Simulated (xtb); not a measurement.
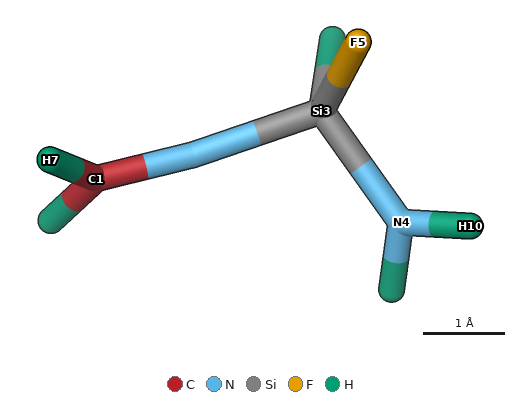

**Figure 1.** The input geometry (stick view, seen at a tilt; atoms are numbered from 1 in the order of the input). Bond lengths as drawn: C–H 1.10 Å, C–N 1.26 Å, F–Si 1.59 Å, H–N 1.01 Å, H–Si 1.43 Å and N–Si 1.69 to 1.71 Å.

Frequency calculation of CH5FN2Si

CH5FN2Si, SMILES C=N[SiH](N)F, computed with GFN1-xTB (xtb 6.7.1).

The geometry was optimised with GFN1-xTB.

The input (start.xyz):
```
10
start
C     -1.90317     0.86459     0.43239
N     -0.78029     0.50101     0.00522
Si     0.82671     0.20971    -0.44277
N      1.18119    -1.39505     0.02718
F      1.94995     1.09646     0.26070
H     -2.84092     0.45652     0.04002
H     -2.03440     1.60805     1.22627
H      0.92737     0.54286    -1.83457
H      0.59443    -2.20225    -0.09433
H      2.07911    -1.68190     0.37990
```

File xtb.inp:
```
$chrg 0
$spin 0
$hess
   sccacc=3
$end
```

Machine: 1 thread of INTEL XEON PLATINUM @ 2.10GHz (Emerald Rapids), 24 GiB of memory available, shared host.

Command:
```bash
xtb start.xyz --hess --gfn 1 --input xtb.inp | tee xtb.out
```

What the program printed:
```
* xtb version 6.7.1
   ID    Z sym.   atoms
    1    6 C      1
    2    7 N      2, 4
    3   14 Si     3
    4    9 F      5
    5    1 H      6-10

           -------------------------------------------------
          |                Calculation Setup                |
           -------------------------------------------------

          program call               : xtb start.xyz --hess --gfn 1 --input xtb.inp
          coordinate file            : start.xyz
          omp threads                :                     1

           -------------------------------------------------
          |                 G F N 1 - x T B                 |
           -------------------------------------------------

      * Hamiltonian:
        H0-scaling (s, p, d)           1.850000    2.250000    2.000000
        zeta-weighting                 0.000000
      * Dispersion:
        s8                             2.400000
        a1                             0.630000
        a2                             5.000000
        s9                             0.000000
      * Repulsion:
        kExp                           1.500000
        rExp                           1.000000
      * Coulomb:
        alpha                          2.000000
        third order                    atomic
        anisotropic                    false
      * Halogen bond correction:
        rad-scale                      1.300000
        damping                        0.440000

          ...................................................
          :                      SETUP                      :
          :.................................................:
          :  # basis functions                  36          :
          :  # atomic orbitals                  35          :
          :  # shells                           21          :
          :  # electrons                        30          :
          :  # halogen bonds                     0          :
          :  max. iterations                   250          :
          :  Hamiltonian                  GFN1-xTB          :
          :  restarted?                      false          :
          :  GBSA solvation                  false          :
          :  PC potential                    false          :
          :  electronic temp.          300.0000000     K    :
          :  accuracy                    1.0000000          :
          :  -> integral cutoff          0.2500000E+02      :
          :  -> integral neglect         0.1000000E-07      :
          :  -> SCF convergence          0.1000000E-05 Eh   :
          :  -> wf. convergence          0.2000000E-04 e    :
          :  Broyden damping             0.4000000          :
          :  net charge                          0          :
          :  unpaired electrons                  0          :
          ...................................................

 iter      E             dE          RMSdq      gap      omega  full diag
   1    -18.4466132 -0.184466E+02  0.770E+00    3.11       0.0  T
   2    -18.4786981 -0.320849E-01  0.462E+00    2.79       1.0  T
   3    -18.4572494  0.214488E-01  0.156E+00    3.00       1.0  T
   4    -18.4853674 -0.281180E-01  0.314E-01    2.82       1.0  T
   5    -18.4864883 -0.112096E-02  0.420E-02    2.85       1.0  T
   6    -18.4864972 -0.886369E-05  0.141E-02    2.85       2.2  T
   7    -18.4864974 -0.162503E-06  0.363E-03    2.85       8.7  T
   8    -18.4864974 -0.443371E-07  0.619E-04    2.85      51.1  T
   9    -18.4864974 -0.131509E-08  0.246E-04    2.85     128.5  T
  10    -18.4864974 -0.166128E-09  0.365E-05    2.85     865.6  T
  11    -18.4864974 -0.360600E-11  0.121E-05    2.85    2615.6  T

   *** convergence criteria satisfied after 11 iterations ***

         #    Occupation            Energy/Eh            Energy/eV
      -------------------------------------------------------------
         1        2.0000           -0.8096721             -22.0323
       ...           ...                  ...                  ...
         9        2.0000           -0.5190208             -14.1233
        10        2.0000           -0.5147209             -14.0063
        11        2.0000           -0.4920796             -13.3902
        12        2.0000           -0.4849472             -13.1961
        13        2.0000           -0.4556195             -12.3980
        14        2.0000           -0.4071316             -11.0786
        15        2.0000           -0.3894099             -10.5964 (HOMO)
        16                         -0.2846777              -7.7465 (LUMO)
        17                         -0.1242227              -3.3803
        18                         -0.1166552              -3.1743
        19                         -0.0962050              -2.6179
        20                         -0.0762756              -2.0756
       ...                                ...                  ...
        35                          1.5019354              40.8697
      -------------------------------------------------------------
                  HL-Gap            0.1047322 Eh            2.8499 eV
             Fermi-level           -0.3370438 Eh           -9.1714 eV

 SCC (total)                   0 d,  0 h,  0 min,  0.007 sec
 SCC setup                      ...        0 min,  0.000 sec (  1.050%)
 Dispersion                     ...        0 min,  0.000 sec (  0.382%)
 classical contributions        ...        0 min,  0.000 sec (  0.180%)
 integral evaluation            ...        0 min,  0.002 sec ( 23.968%)
 iterations                     ...        0 min,  0.002 sec ( 28.675%)
 molecular gradient             ...        0 min,  0.003 sec ( 44.400%)
 printout                       ...        0 min,  0.000 sec (  1.253%)

         :::::::::::::::::::::::::::::::::::::::::::::::::::::
         ::                     SUMMARY                     ::
         :::::::::::::::::::::::::::::::::::::::::::::::::::::
         :: total energy             -18.315201562670 Eh    ::
         :: gradient norm              0.000070613916 Eh/a0 ::
         :: HOMO-LUMO gap              2.849907340843 eV    ::
         ::.................................................::
         :: SCC energy               -18.486497412153 Eh    ::
         :: -> electrostatic           0.045047282648 Eh    ::
         :: repulsion energy           0.174269313972 Eh    ::
         :: dispersion energy         -0.002973464489 Eh    ::
         :: halogen bond corr.         0.000000000000 Eh    ::
         :: add. restraining           0.000000000000 Eh    ::
         :: total charge              -0.000000000000 e     ::
         :::::::::::::::::::::::::::::::::::::::::::::::::::::

           -------------------------------------------------
          |                Numerical Hessian                |
           -------------------------------------------------
step length          :   0.00500
SCC accuracy         :   3.00000
Hessian scale factor :   1.00000
frozen atoms in %    :   0.00000    0
RMS gradient         :   0.00007
estimated CPU  time      0.01 min

writing file <hessian>.

 projected vibrational frequencies (cm⁻¹)
eigval :       -0.00    -0.00    -0.00     0.00     0.00     0.00
eigval :      107.92   139.33   174.10   208.90   236.16   307.48
eigval :      357.91   499.16   633.36   670.96   715.77   776.90
eigval :      823.53   865.03   970.44  1157.86  1468.47  1521.63
eigval :     1779.31  2303.17  2953.27  2965.19  3498.70  3556.96
           -------------------------------------------------
          |                Property Printout                |
           -------------------------------------------------

    * Orbital Energies and Occupations

         #    Occupation            Energy/Eh            Energy/eV
      -------------------------------------------------------------
         1        2.0000           -0.8096721             -22.0323
       ...           ...                  ...                  ...
         3        2.0000           -0.7291788             -19.8420
         4        2.0000           -0.6199395             -16.8694
         5        2.0000           -0.5698508             -15.5064
         6        2.0000           -0.5533648             -15.0578
         7        2.0000           -0.5412632             -14.7285
         8        2.0000           -0.5229083             -14.2291
         9        2.0000           -0.5190207             -14.1233
        10        2.0000           -0.5147209             -14.0063
        11        2.0000           -0.4920796             -13.3902
        12        2.0000           -0.4849471             -13.1961
        13        2.0000           -0.4556195             -12.3980
        14        2.0000           -0.4071317             -11.0786
        15        2.0000           -0.3894099             -10.5964 (HOMO)
        16                         -0.2846776              -7.7465 (LUMO)
        17                         -0.1242226              -3.3803
        18                         -0.1166552              -3.1743
        19                         -0.0962050              -2.6179
        20                         -0.0762756              -2.0756
        21                         -0.0749485              -2.0395
        22                         -0.0427365              -1.1629
        23                         -0.0348554              -0.9485
        24                          0.0100181               0.2726
        25                          0.0868036               2.3620
        26                          0.1708453               4.6489
       ...                                ...                  ...
        35                          1.5019354              40.8697
      -------------------------------------------------------------
                  HL-Gap            0.1047323 Eh            2.8499 eV
             Fermi-level           -0.3370438 Eh           -9.1714 eV

  Mulliken/CM5 charges         n(s)   n(p)   n(d)
     1C     0.17370  0.17433   1.019  2.808  0.000
     2N    -0.31046 -0.47828   1.470  3.841  0.000
     3Si    0.46482  0.41449   0.981  1.494  1.060
     4N    -0.47136 -0.88696   1.416  4.056  0.000
     5F    -0.25066 -0.22737   1.765  5.486  0.000
     6H     0.01188  0.07301   0.988  0.000  0.000
     7H     0.01698  0.07789   0.983  0.000  0.000
     8H    -0.04771  0.05152   1.048  0.000  0.000
     9H     0.20254  0.39694   0.797  0.000  0.000
    10H     0.21027  0.40443   0.790  0.000  0.000

Wiberg/Mayer (AO) data.
largest (>0.10) Wiberg bond orders for each atom

 ---------------------------------------------------------------------------
     #   Z sym  total        # sym  WBO       # sym  WBO       # sym  WBO
 ---------------------------------------------------------------------------
     1   6 C    3.963 --     2 N    1.902     6 H    0.969     7 H    0.968
     2   7 N    3.261 --     1 C    1.902     3 Si   1.267
     3  14 Si   4.940 --     4 N    1.329     2 N    1.267     5 F    1.229
                             8 H    0.941
     4   7 N    3.232 --     3 Si   1.329     9 H    0.924    10 H    0.916
     5   9 F    1.290 --     3 Si   1.229
     6   1 H    1.015 --     1 C    0.969
     7   1 H    1.011 --     1 C    0.968
     8   1 H    0.993 --     3 Si   0.941
     9   1 H    0.961 --     4 N    0.924
    10   1 H    0.958 --     4 N    0.916
 ---------------------------------------------------------------------------

Topologies differ in total number of bonds
Writing topology from bond orders to xtbtopo.mol

 dipole moment from electron density (au)
     X       Y       Z
  -0.6210  -0.7252   0.1484  total (Debye):    2.456

           -------------------------------------------------
          |               Frequency Printout                |
           -------------------------------------------------
 projected vibrational frequencies (cm⁻¹)
eigval :       -0.00    -0.00    -0.00     0.00     0.00     0.00
eigval :      107.92   139.33   174.10   208.90   236.16   307.48
eigval :      357.91   499.16   633.36   670.96   715.77   776.90
Molecule has no symmetry elements
It seems to be the C1 point group
eigval :      823.53   865.03   970.44  1157.86  1468.47  1521.63
eigval :     1779.31  2303.17  2953.27  2965.19  3498.70  3556.96
 reduced masses (amu)
   1: 17.60   2: 17.57   3: 18.30   4: 14.71   5: 13.52   6: 13.49   7: 10.84   8: 11.64
   9:  9.76  10: 10.13  11: 10.07  12:  7.06  13: 15.78  14:  3.54  15:  5.70  16: 16.29
  17:  2.63  18:  2.73  19: 22.26  20: 18.50  21:  3.97  22:  4.05  23:  1.99  24:  2.30
  25: 13.00  26:  1.83  27:  2.03  28:  1.50  29:  1.58  30:  2.08
 IR intensities (km·mol⁻¹)
   1:  0.36   2:  0.72   3:  0.07   4:  0.98   5:  0.97   6:  0.88   7:  8.60   8:  7.64
   9:  9.63  10:  0.29  11: 25.45  12: 23.01  13:111.37  14:231.06  15: 72.28  16: 90.53
  17:151.43  18:103.90  19:411.65  20:201.94  21:  7.21  22:  7.46  23:  3.04  24:112.15
  25:150.19  26:136.17  27: 51.42  28: 52.84  29:  7.82  30:  0.26
 Raman intensities (Ä⁴*amu⁻¹)
   1:  0.00   2:  0.00   3:  0.00   4:  0.00   5:  0.00   6:  0.00   7:  0.00   8:  0.00
   9:  0.00  10:  0.00  11:  0.00  12:  0.00  13:  0.00  14:  0.00  15:  0.00  16:  0.00
  17:  0.00  18:  0.00  19:  0.00  20:  0.00  21:  0.00  22:  0.00  23:  0.00  24:  0.00
  25:  0.00  26:  0.00  27:  0.00  28:  0.00  29:  0.00  30:  0.00
 output can be read by thermo (or use thermo option).
 writing <g98.out> molden fake output.
 recommended (thermochemical) frequency scaling factor: 1.0
           -------------------------------------------------
          |             Thermodynamic Functions             |
           -------------------------------------------------

c1  symmetry found (for desy threshold:  0.10E+00) used in thermo

          ...................................................
          :                      SETUP                      :
          :.................................................:
          :  # frequencies                          24      :
          :  # imaginary freq.                       0      :
          :  linear?                             false      :
          :  only rotor calc.                    false      :
          :  symmetry                               c1      :
          :  rotational number                       1      :
          :  scaling factor                  1.0000000      :
          :  rotor cutoff                   50.0000000 cm⁻¹ :
          :  imag. cutoff                  -20.0000000 cm⁻¹ :
          :.................................................:

    mode    ω/cm⁻¹     T·S(HO)/kcal·mol⁻¹    T·S(FR)/kcal·mol⁻¹   T·S(vib)
   ------------------------------------------------------------------------
       1    107.92    -0.98567 ( 95.60%)    -0.82834 (  4.40%)    -0.97874
       2    139.33    -0.83871 ( 98.37%)    -0.75273 (  1.63%)    -0.83731
       3    174.10    -0.71280 ( 99.32%)    -0.68678 (  0.68%)    -0.71262
       4    208.90    -0.61217 ( 99.67%)    -0.63282 (  0.33%)    -0.61223
       5    236.16    -0.54610 ( 99.80%)    -0.59651 (  0.20%)    -0.54620
   ------------------------------------------------------------------------

   temp. (K)  partition function   enthalpy   heat capacity  entropy
                                   cal/mol     cal/K/mol   cal/K/mol   J/K/mol
 298.15  VIB   43.0                 2943.721     19.075     17.320
         ROT  0.137E+06              888.752      2.981     26.485
         INT  0.589E+07             3832.473     22.056     43.805
         TR   0.856E+27             1481.254      4.968     39.456
         TOT                        5313.7274    27.0242    83.2611   348.3644

       T/K    H(0)-H(T)+PV         H(T)/Eh          T*S/Eh         G(T)/Eh
   ------------------------------------------------------------------------
    298.15    0.846796E-02    0.738321E-01    0.395600E-01    0.342721E-01
   ------------------------------------------------------------------------

         :::::::::::::::::::::::::::::::::::::::::::::::::::::
         ::                  THERMODYNAMIC                  ::
         :::::::::::::::::::::::::::::::::::::::::::::::::::::
         :: total free energy         -18.280929468737 Eh   ::
         ::.................................................::
         :: total energy              -18.315201562671 Eh   ::
         :: zero point energy           0.065364161111 Eh   ::
         :: G(RRHO) w/o ZPVE           -0.031092067177 Eh   ::
         :: G(RRHO) contrib.            0.034272093934 Eh   ::
         :::::::::::::::::::::::::::::::::::::::::::::::::::::

           -------------------------------------------------
          | TOTAL ENERGY              -18.315201562671 Eh   |
          | TOTAL ENTHALPY            -18.241369437958 Eh   |
          | TOTAL FREE ENERGY         -18.280929468737 Eh   |
          | GRADIENT NORM               0.000070623750 Eh/α |
          | HOMO-LUMO GAP               2.849910308487 eV   |
           -------------------------------------------------

------------------------------------------------------------------------
------------------------------------------------------------------------
 total:
 *  cpu-time:     0 d,  0 h,  0 min,  0.325 sec
 * ratio c/w:     1.000 speedup
 SCF:
 *  cpu-time:     0 d,  0 h,  0 min,  0.007 sec
 * ratio c/w:     1.000 speedup
 analytical hessian:
 *  cpu-time:     0 d,  0 h,  0 min,  0.313 sec
 * ratio c/w:     1.000 speedup
```

File vibspectrum:
```
$vibrational spectrum
#  mode     symmetry     wave number   IR intensity    selection rules
#                         cm**(-1)      (km*mol⁻¹)        IR
     1                      -0.00         0.00000          -
     2                      -0.00         0.00000          -
     3                      -0.00         0.00000          -
     4                       0.00         0.00000          -
     5                       0.00         0.00000          -
     6                       0.00         0.00000          -
     7        a            107.92         8.60393         YES
     8        a            139.33         7.63840         YES
     9        a            174.10         9.63341         YES
    10        a            208.90         0.28897         YES
    11        a            236.16        25.44904         YES
    12        a            307.48        23.00737         YES
    13        a            357.91       111.36915         YES
    14        a            499.16       231.05684         YES
    15        a            633.36        72.27854         YES
    16        a            670.96        90.52762         YES
    17        a            715.77       151.43102         YES
    18        a            776.90       103.90144         YES
    19        a            823.53       411.65058         YES
    20        a            865.03       201.94249         YES
    21        a            970.44         7.21085         YES
    22        a           1157.86         7.45603         YES
    23        a           1468.47         3.03724         YES
    24        a           1521.63       112.14599         YES
    25        a           1779.31       150.19270         YES
    26        a           2303.17       136.16648         YES
    27        a           2953.27        51.41972         YES
    28        a           2965.19        52.84175         YES
    29        a           3498.70         7.82335         YES
    30        a           3556.96         0.25625         YES
$end
```

Standard error:
```
normal termination of xtb
```

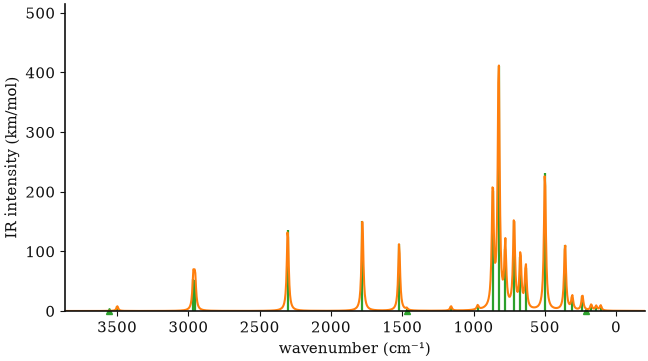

**Figure 2.** Harmonic infrared spectrum, unscaled: sticks (degenerate modes added up, dark ones marked on the axis) with a Lorentzian envelope of 16 cm⁻¹ full width, scaled to the tallest stick. 24 modes from 108 to 3557 cm⁻¹, none imaginary. The strongest line is at 824 cm⁻¹ (412 km/mol).

Key numbers:

| quantity | value |
| --- | --- |
| outcome | converged |
| electrons treated | 30 |
| total energy | −18.315202 hartree |
| dispersion energy | −0.002973 hartree |
| basis functions | 36 |
| HOMO | −10.60 eV |
| LUMO | −7.75 eV |
| zero-point energy | 0.065364 hartree |
| dipole moment | 2.46 D |
| wavenumbers, lowest and highest | 108 and 3557 cm⁻¹ |
| peak memory | 0.072 GiB |

Notes:

Settings chosen away from the usual ones: method = gfn1-xtb; task = frequencies; x = {"hess_scc_accuracy": 3}; geo = {"prev": "A"}. These settings are looser than, or depart from, a standard set-up, so the numbers are not reference values for this system.
